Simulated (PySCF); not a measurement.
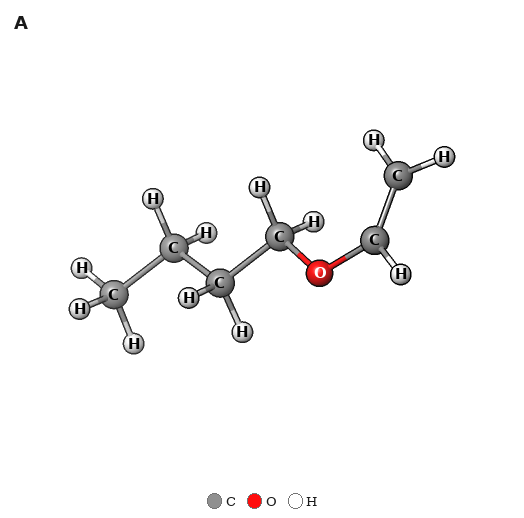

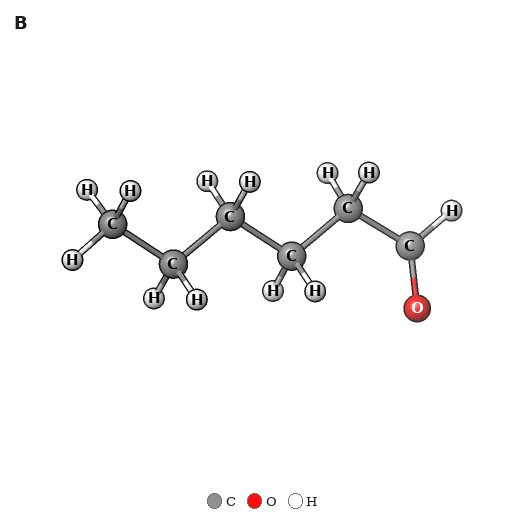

2 stationary structures of one formula. Geometries: PBE0-D3(BJ)/def2-SVP. Electronic energies: PBE0-D3(BJ)/def2-SVP (PySCF 2.14.0), without zero-point energy. No frequency run is at hand to confirm each as a minimum. Each is one conformer, not always the lowest.

Rank them by energy, lowest first.

Answer. B is lowest; A lies 72.6 kJ/mol above it. A is `C=COCCCC`, B is `CCCCCC=O`.

Cost: of two timed runs behind this (PBE0-D3(BJ)/def2-SVP geometry optimisation; inputs of 19 atoms), the shorter needed 44 s of wall time and the longer 56 s, on one thread (processor not recorded).
